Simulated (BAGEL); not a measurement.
**AlCl3 (aluminium trichloride (monomer)) at HF/6-31G(d) (density fitting with cc-pvqz-jkfit, spherical functions)**

What is the energy change on altering one bond length of AlCl3 (aluminium trichloride (monomer)) at HF/6-31G* (density fitting with cc-pvqz-jkfit, spherical functions)? 

The results are computed with BAGEL 1.2.2.

2 further runs of the same task are left out: 2 set aside as unsound or not needed.

## (1) The structure to begin with

The species is AlCl3 (4 atoms), meant as a singlet with charge 0. SMILES: `Cl[Al](Cl)Cl`. The shape is that of a PBE0-D4/def2-TZVP optimisation.

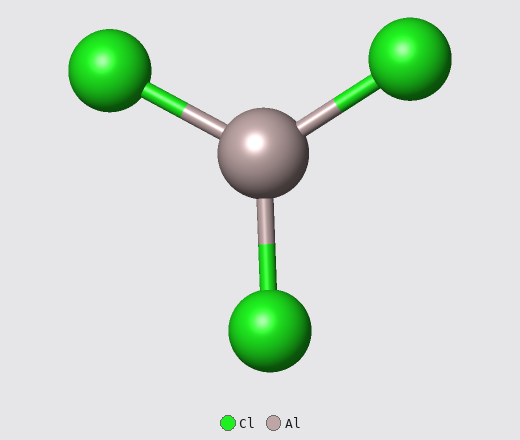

Viewed from a chosen angle; chlorine green, aluminium light grey.

## (2) A single-point energy at HF/6-31G(d) (density fitting with cc-pvqz-jkfit, spherical functions)

input.json

```json
{ "bagel": [

{
  "title": "molecule",
  "basis": "6-31gs.json",
  "df_basis": "cc-pvqz-jkfit",
  "angstrom": true,
  "geometry": [
    { "atom": "Cl", "xyz": [   -1.135050,   -0.108440,    1.726210 ] },
    { "atom": "Al", "xyz": [    0.000010,    0.000000,   -0.000020 ] },
    { "atom": "Cl", "xyz": [    1.741960,   -1.104030,   -0.163630 ] },
    { "atom": "Cl", "xyz": [   -0.606920,    1.212480,   -1.562570 ] }
  ]
},
{
  "title": "hf"
},
{
  "title": "print",
  "file": "orbitals.molden",
  "orbitals": true
}

]}
```

The basis set 6-31G* is read from a file made from the Basis Set Exchange's data (not shown).

Command:

```
$ BAGEL_NUM_THREADS=1 BAGEL input.json > input.out
```

Standard output:

```text
* using 1 threads per process

  ===============================================================
  ===============================================================

  *** Geometry ***

  { "atom" : "Cl", "xyz" : [     -2.144934,     -0.204922,      3.262064 ] },
  { "atom" : "Al", "xyz" : [      0.000019,      0.000000,     -0.000038 ] },
  { "atom" : "Cl", "xyz" : [      3.291827,     -2.086314,     -0.309216 ] },
  { "atom" : "Cl", "xyz" : [     -1.146913,      2.291255,     -2.952829 ] },

  Number of auxiliary basis functions:      592

  Since a DF basis is specified, we compute 2- and 3-index integrals:
    o Being stored without compression. Storage requirement is 0.025 GB

  Number of basis functions:       72
  Number of electrons      :       64

    * METHOD: MOLECULE                             0.43

  *** RHF ***

  === Nuclear Repulsion ===
   297.6239892621

      * DIIS with orbital gradients will be used.

  === RHF iteration (6-31gs.json) ===
      0      -1620.51005852          0.00764759           0.14
      1      -1620.56267759          0.00335965           0.12
      2      -1620.57047326          0.00063907           0.11
      3      -1620.57086876          0.00010296           0.12
      4      -1620.57088207          0.00002088           0.11
      5      -1620.57088256          0.00000383           0.11
      6      -1620.57088258          0.00000085           0.11
      7      -1620.57088259          0.00000015           0.12
      8      -1620.57088259          0.00000005           0.11
      9      -1620.57088259          0.00000001           0.14
     10      -1620.57088259          0.00000000           0.11
    * SCF iteration converged.

    * Permanent dipole moment:
           (   -0.000027,     0.000007,     0.000049) a.u.

    * METHOD: HF                                   1.56

    * METHOD: PRINT                                0.03

  ===============================================================
```

Wall time 2.6 s (1 thread of AMD EPYC 7R43 (Zen 3), shared host); peak memory 0.12 GiB.

## (3) The distorted shape, same level

input.json

```json
{ "bagel" : [

{
  "title" : "molecule",
  "basis" : "6-31gs.json",
  "df_basis" : "cc-pvqz-jkfit",
  "angstrom" : "true",
  "geometry" : [
    { "atom" : "Cl", "xyz" : [      -1.305289,      -0.124704,       1.985115 ] },
    { "atom" : "Al", "xyz" : [       0.000010,       0.000000,      -0.000020 ] },
    { "atom" : "Cl", "xyz" : [       1.741960,      -1.104030,      -0.163630 ] },
    { "atom" : "Cl", "xyz" : [      -0.606920,       1.212480,      -1.562570 ] }
  ]
},

{
  "title" : "hf",
  "charge" : 0
},

{
  "title" : "print",
  "file" : "orbitals.molden",
  "orbitals" : "true"
}

]}
```

The basis set 6-31G* is read from a file made from the Basis Set Exchange's data (not shown).

Command:

```
$ BAGEL_NUM_THREADS=1 BAGEL input.json > input.out
```

Standard output:

```text
* using 1 threads per process

  ===============================================================
  ===============================================================

  *** Geometry ***

  { "atom" : "Cl", "xyz" : [     -2.466639,     -0.235656,      3.751324 ] },
  { "atom" : "Al", "xyz" : [      0.000019,      0.000000,     -0.000038 ] },
  { "atom" : "Cl", "xyz" : [      3.291827,     -2.086314,     -0.309216 ] },
  { "atom" : "Cl", "xyz" : [     -1.146913,      2.291255,     -2.952829 ] },

  Number of auxiliary basis functions:      592

  Since a DF basis is specified, we compute 2- and 3-index integrals:
    o Being stored without compression. Storage requirement is 0.025 GB

  Number of basis functions:       72
  Number of electrons      :       64

    * METHOD: MOLECULE                             0.39

  *** RHF ***

  === Nuclear Repulsion ===
   284.2324219286

      * DIIS with orbital gradients will be used.

  === RHF iteration (6-31gs.json) ===
      0      -1620.47775645          0.00847310           0.12
      1      -1620.53828631          0.00387093           0.10
      2      -1620.54921151          0.00066559           0.10
      3      -1620.54969383          0.00011010           0.10
      4      -1620.54971045          0.00002640           0.11
      5      -1620.54971149          0.00000717           0.10
      6      -1620.54971159          0.00000193           0.10
      7      -1620.54971159          0.00000041           0.10
      8      -1620.54971159          0.00000015           0.11
      9      -1620.54971159          0.00000003           0.11
     10      -1620.54971159          0.00000000           0.11
    * SCF iteration converged.

    * Permanent dipole moment:
           (   -0.347098,    -0.033152,     0.527885) a.u.

    * METHOD: HF                                   1.37

    * METHOD: PRINT                                0.02

  ===============================================================
```

Run time: 2.3 s. Hardware: 1 thread of AMD EPYC 7R43 (Zen 3), shared host; peak memory 0.12 GiB.

## (4) Summary of results

At HF/6-31G* (density fitting with cc-pvqz-jkfit, spherical functions):

```
                                                           quantity           value
                                          first shape: total energy  -1620.57088 Eh
                                         first shape: dipole moment          0.00 D
                                           first shape: HOMO energy       -12.73 eV
                                           first shape: LUMO energy         1.62 eV
                                         first shape: HOMO–LUMO gap        14.35 eV
                                      distorted shape: total energy  -1620.54971 Eh
                                     distorted shape: dipole moment          1.61 D
                                       distorted shape: HOMO energy       -12.40 eV
                                       distorted shape: LUMO energy         0.87 eV
                                     distorted shape: HOMO–LUMO gap        13.27 eV
energy change with the Cl1–Al2 bond stretched from 2.069 to 2.379 Å        0.576 eV
```

What this shows: With the Cl1–Al2 bond stretched from 2.069 to 2.379 Å the energy rises by 0.58 eV (13.3 kcal/mol). The first shape isn't relaxed at this level, so the change isn't measured from a minimum.
